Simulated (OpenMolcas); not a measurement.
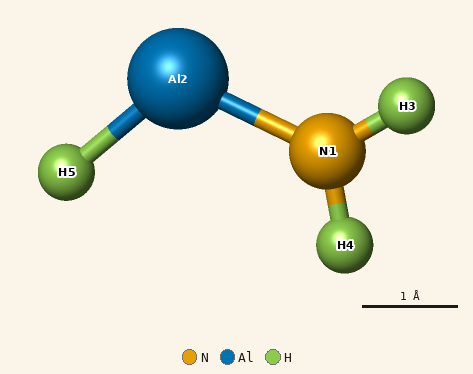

The input geometry (ball-and-stick view, seen at a tilt; atoms are numbered from 1 in the order of the input). Sticks mark near contacts. Bond lengths as drawn: Al–H 1.60 Å, Al–N 1.77 Å and H–N 1.01 Å.

**AlNH3: excited-state calculation (part 1 of 3)**

AlNH3, multiplicity 2, computed with CASPT2/ANO-RCC-VDZP, DKH2 (OpenMolcas 26.06).

The geometry comes from this level: PBE0-D4/def2-TZVP.

### Input file
```
>>> EXPORT MOLCAS_PRINT=2
&GATEWAY
Coord
5
angstrom
N       -0.116600      -0.660800       0.175100
Al       0.836600       0.833900       0.120800
H        0.148500      -1.505300       0.655500
H       -1.010300      -0.782800      -0.277400
H        0.191800       2.041400      -0.715400
Basis=ANO-RCC-VDZP
Group=NoSym
RICD
&SEWARD
&RASSCF
FileOrb=$CurrDir/step2.RasOrb
Spin=2
Nactel=3 0 0
Inactive=10
Ras2=3
CIRoot=2 2 1
OrbListing=Nothing
OrbAppear=Compact
&CASPT2
XMultistate=all
IPEA=0.1
Shift=0.2
&RASSI
NrOfJobIphs=1 all
IphNames
JOBMIX
EJob
```

Hardware: 1 thread of Intel Xeon @ 2.50GHz (Skylake/Cascade Lake), 96 GiB of memory available, shared host.

Command:
```bash
export MOLCAS_MEM=1860
pymolcas step5.input > step5.log
```

### The program's output
```
--- Start Module: gateway ---

                                              &GATEWAY

                       available to each process: 1.9 GB of memory, 1 thread

++    Symmetry information:
      ---------------------

                    Character Table for C1

                             E
                    a        1  x, y, xy, Rz, z, xz, Ry, yz, Rx, I
--

++    Basis set information:
      ----------------------

      Basis set label: N.ANO-RCC...3S2P1D.

      Electronic valence basis set:
      ------------------
      Associated Effective Charge   7.000000 au
      Associated Actual Charge      7.000000 au
      Nuclear Model: Point charge

      Shell  nPrim  nBasis  Cartesian Spherical Contaminant
         s      14       3        X
         p       9       2        X
         d       4       1                 X

      Basis set label: AL.ANO-RCC...4S3P1D.

      Electronic valence basis set:
      ------------------
      Associated Effective Charge  13.000000 au
      Associated Actual Charge     13.000000 au
      Nuclear Model: Point charge

      Shell  nPrim  nBasis  Cartesian Spherical Contaminant
         s      17       4        X
         p      12       3        X
         d       5       1                 X

      Basis set label: H.ANO-RCC...2S1P.

      Electronic valence basis set:
      ------------------
      Associated Effective Charge   1.000000 au
      Associated Actual Charge      1.000000 au
      Nuclear Model: Point charge

      Shell  nPrim  nBasis  Cartesian Spherical Contaminant
         s       8       2        X
         p       4       1        X
--

++    Molecular structure info:
      -------------------------

                    ************************************************
                    **** Cartesian Coordinates / bohr, angstrom ****
                    ************************************************

     Center  Label                x              y              z                     x              y              z
        1      N1              -0.220342      -1.248731       0.330891             -0.116600      -0.660800       0.175100
        2      AL2              1.580945       1.575843       0.228279              0.836600       0.833900       0.120800
        3      H3               0.280624      -2.844605       1.238715              0.148500      -1.505300       0.655500
        4      H4              -1.909190      -1.479278      -0.524210             -1.010300      -0.782800      -0.277400
        5      H5               0.362449       3.857687      -1.351910              0.191800       2.041400      -0.715400

                    ***************************************
                    *    InterNuclear Distances / bohr    *
                    ***************************************

               1 N1            2 AL2           3 H3            4 H4            5 H5
    1 N1       0.000000
    2 AL2      3.351624        0.000000
    3 H3       1.903136        4.717221        0.000000
    4 H4       1.906976        4.699047        3.125270        0.000000
    5 H5       5.408047        3.031261        7.186011        5.859063        0.000000

                    *******************************************
                    *    InterNuclear Distances / angstrom    *
                    *******************************************

               1 N1            2 AL2           3 H3            4 H4            5 H5
    1 N1       0.000000
    2 AL2      1.773603        0.000000
    3 H3       1.007096        2.496246        0.000000
    4 H4       1.009128        2.486629        1.653822        0.000000
    5 H5       2.861815        1.604074        3.802673        3.100483        0.000000

                    **************************************
                    *    Valence Bond Angles / degree    *
                    **************************************
                          Atom centers                 Phi
                      3 H3       1 N1       4 H4       110.22
--

            Nuclear Potential Energy             46.23509202 au

--- Stop Module: gateway /rc=_RC_ALL_IS_WELL_ ---
--- Module gateway spent 1 second ---

--- Start Module: seward ---

                                              &SEWARD

                       available to each process: 1.9 GB of memory, 1 thread

               SEWARD will generate:
                  Multipole Moment integrals up to order  2
                  Kinetic Energy integrals
                  Nuclear Attraction integrals (point charge)
                  One-Electron Hamiltonian integrals
                  Velocity integrals
                  Relativistic Douglas-Kroll-Hess integrals:
                    - Parametrization         : EXP
                    - DKH order of Hamiltonian: 2
                    - DKH order of Properties : 0
                         - multipole moment operators
                         - electric potential operators
                         - contact operators
                  Orbital angular momentum around (  0.8702   0.5581   0.2306 )
                  Velocity quadrupole around (  0.8702   0.5581   0.2306 )
                  Atomic mean-field integrals
                  RI decomposed two-electron repulsion integrals stored Cholesky style
                   - acCD auxiliary basis
                   - CD Threshold:   1.00E-04

                   Integrals are discarded if absolute value <: 1.00E-14
                   Integral cutoff threshold is set to       <: 1.00E-16

            Nuclear Potential Energy             46.23509202 au

      Basis set specifications :
      Symmetry species         a
      Basis functions           47

--- Stop Module: seward /rc=_RC_ALL_IS_WELL_ ---
--- Module seward spent 1 second ---

--- Start Module: rasscf ---

                                              &RASSCF

                       available to each process: 1.9 GB of memory, 1 thread

      Header of the ONEINT file:
      --------------------------

      OrdInt status: non-squared

      Cartesian coordinates in angstrom:
      -----------------------------------------------------
      No.  Label        X            Y            Z
      -----------------------------------------------------
       1   N1        -0.11660000  -0.66080000   0.17510000
       2   AL2        0.83660000   0.83390000   0.12080000
       3   H3         0.14850000  -1.50530000   0.65550000
       4   H4        -1.01030000  -0.78280000  -0.27740000
       5   H5         0.19180000   2.04140000  -0.71540000
      -----------------------------------------------------
      Nuclear repulsion energy =   46.23509202

++    Wave function specifications:
      -----------------------------

      Number of closed shell electrons          20
      Number of electrons in active shells       3
      Max number of holes in RAS1 space          0
      Max nr of electrons in RAS3 space          0
      Number of inactive orbitals               10
      Number of active orbitals                  3
      Number of secondary orbitals              34
      Spin quantum number                      0.5
      State symmetry                             1
--

++    Orbital specifications:
      -----------------------

      Symmetry species                           1
                                                 a
      Frozen orbitals                            0
      Inactive orbitals                         10
      Active orbitals                            3
      RAS1 orbitals                              0
      RAS2 orbitals                              3
      RAS3 orbitals                              0
      Secondary orbitals                        34
      Deleted orbitals                           0
      Number of basis functions                 47
--

++    CI expansion specifications:
      ----------------------------

      Number of CSFs                             8
      Number of determinants                     9
      Number of root(s) required                 2
      Root chosen for geometry opt.              2
      CI roots used                              1     2
      weights                                0.500 0.500
      highest root included in the CI            2
      max. size of the explicit Hamiltonian      8
--

++    Optimization specifications:
      ----------------------------

      RASSCF algorithm: LK RI/DF
      Maximum number of macro iterations       200
      Maximum number of SX iterations          100
      Threshold for RASSCF energy            1.000E-08
      Threshold for max MO rotation          1.000E-01
      Threshold for max BLB element          1.000E-04
      Level shift parameter                  5.000E-01
      Make Quasi-Newton update
--

      The MO-coefficients are taken from the file:
      step2.RasOrb
      Title: RASSCF average (pseudo-natural) orbitals

      Total molecular charge    0.00

      ************************************************************************************************************************
      *                                            Wave function control section                                             *
      ************************************************************************************************************************

                                         RASSCF iterations: Energy and convergence statistics
                                         ----------------------------------------------------

          iter iter root      energy       change     param      element    value   shift minimum  type update hh:mm:ss
 Nr of preliminary CI iterations:   1
        1   1    3    0  -298.49995384    0.00E+00  -1.05E-05    7  23 1 -5.05E-06   0.38   0.00    SX    NO    0:00:00
        2   1    3    0  -298.49995384   -2.57E-10  -8.87E-06   10  15 1 -2.71E-06   0.38   0.00    SX    NO    0:00:00
        3   1    3    0  -298.49995384   -1.00E-10  -7.41E-06   10  15 1 -1.98E-06   0.38   0.00    SX    NO    0:00:00
        4   1    3    0  -298.49995384   -4.58E-11  -6.06E-06   10  15 1 -1.51E-06   0.38   0.00    SX    NO    0:00:00
      Convergence after  4 iterations
        5   1    3    0  -298.49995384   -2.43E-11  -6.06E-06   10  15 1 -1.11E-06   0.38   0.00    SX    NO    0:00:00

      ************************************************************************************************************************
                                                      Wave function printout:
                       occupation of active orbitals, and spin coupling of open shells (u,d: Spin up or down)
      ************************************************************************************************************************

      Note: transformation to natural orbitals
      has been made, which may change the order of the CSFs.

      printout of CI-coefficients larger than  0.05 for root  1
      energy=    -298.606833
      conf/sym  111     Coeff  Weight
             1  2u0   0.89476 0.80059
             2  u20  -0.39921 0.15937
             3  20u  -0.11297 0.01276
             4  udu   0.12949 0.01677
             6  uud   0.06701 0.00449
             8  0u2   0.06294 0.00396

      printout of CI-coefficients larger than  0.05 for root  2
      energy=    -298.393075
      conf/sym  111     Coeff  Weight
             1  2u0   0.41090 0.16884
             2  u20   0.85594 0.73263
             3  20u   0.28361 0.08043
             4  udu   0.07006 0.00491
             5  02u  -0.05599 0.00313
             7  u02  -0.09731 0.00947

      Natural orbitals and occupation numbers for root  1
      sym 1:   1.977734   1.001969   0.020297

      Natural orbitals and occupation numbers for root  2
      sym 1:   1.029727   1.879682   0.090592

      ************************************************************************************************************************
      *                                                    Final results                                                     *
      ************************************************************************************************************************

++    Final optimization conditions:
      ------------------------------

      Average CI energy                            -298.49995384
      RASSCF energy for state  2                   -298.39307473
      Super-CI energy                                -0.00000000
      RASSCF energy change                           -0.00000000
      Max change in MO coefficients               7.868E-06
      Max non-diagonal density matrix element    -6.063E-06
      Maximum BLB matrix element                 -1.105E-06
      (orbital pair  10,  15 in symmetry   1)
      Norm of electronic gradient            6.812E-02
--

      Final state energy(ies):
      ------------------------

::    RASSCF root number  1 Total energy:   -298.60683295
::    RASSCF root number  2 Total energy:   -298.39307473
      Von Neumann Entropy (Root   1) =  0.58274

      Mulliken population analysis for root number:  1
      -----------------------------------------------

++    Molecular charges:
      ------------------

      Mulliken charges per centre
      ---------------------------

                N1      AL2     H3      H4      H5
      Total    7.4040 12.6124  0.9902  0.9919  1.0015

      N-E     -0.4040  0.3876  0.0098  0.0081 -0.0015

      Total electronic charge=   23.000000

      Total            charge=   -0.000000
--

      Expectation values of various properties for root number:  1
      -----------------------------------------------------------

++    Molecular properties:
      ---------------------

      Charge (e):
                      =   -0.0000
      Dipole Moment (debye):
      Origin of the operator (angstrom)=    0.4605    0.2954    0.1221
                   X= -1.3602E-01               Y= -7.3052E-01               Z=  2.1088E-01           Total=  7.7242E-01
      Quadrupole Moment (debye*angstrom):
      Origin of the operator (angstrom)=    0.4605    0.2954    0.1221
                  XX= -2.0320E+01              XY=  3.6536E-01              XZ= -2.2215E-01              YY= -2.0337E+01
                  YZ=  2.6792E-01              ZZ= -2.0409E+01
      In traceless form (debye*angstrom)
                  XX=  5.3758E-02              XY=  5.4804E-01              XZ= -3.3323E-01              YY=  2.7101E-02
                  YZ=  4.0188E-01              ZZ= -8.0858E-02
--

      Mulliken spin population analysis for root number:  1
      ---------------------------------------------------

++    Molecular charges:
      ------------------

      Mulliken spin population per centre
      ---------------------------

                N1      AL2     H3      H4      H5
      Total    0.0059  0.8888 -0.0022  0.0191  0.0884

      Total electronic spin=    1.000000
--

      LoProp population analysis for root number:  1
      -----------------------------------------------

++    LoProp analysis:
      ----------------

++    Static properties:
      ------------------

      LoProp Charges per center

                   N1       AL2      H3       H4       H5
      Nuclear      7.0000  13.0000   1.0000   1.0000   1.0000
      Electronic  -7.7603 -12.5407  -0.7710  -0.7888  -1.1392

      Total       -0.7603   0.4593   0.2290   0.2112  -0.1392
--

      Natural Bond Order analysis for root number:  1

++    Natural Bond Order analysis
      ---------------------------
      Based on LoProp computed density
      -------------------------------------------------------------------------------------
      Atom A       Atom B       Bond Order
      -------------------------------------------------------------------------------------
      NBO located      0.997 non-bonded electrons on atom N1
      NBO located      0.997 non-bonded electrons on atom AL2
      NBO located      1.001 non-bonded electrons on atom AL2
      NBO located      1.000 non-bonded electrons on atom AL2
      NBO located      1.000 non-bonded electrons on atom AL2
      NBO located      0.999 non-bonded electrons on atom AL2
      The remaining    6.972 electrons are to be considered as diffuse
--

--

      Von Neumann Entropy (Root   2) =  0.77945

      Mulliken population analysis for root number:  2
      -----------------------------------------------

++    Molecular charges:
      ------------------

      Mulliken charges per centre
      ---------------------------

                N1      AL2     H3      H4      H5
      Total    7.3867 12.7897  0.9910  1.0065  0.8260

      N-E     -0.3867  0.2103  0.0090 -0.0065  0.1740

      Total electronic charge=   23.000000

      Total            charge=   -0.000000
--

      Expectation values of various properties for root number:  2
      -----------------------------------------------------------

++    Molecular properties:
      ---------------------
```

The OpenMolcas run behind this (5 atoms in its input) needed 5.7 s on one thread of Intel Xeon Platinum 8259CL (Skylake/Cascade Lake). The machine was shared with other jobs, which can slow a run.
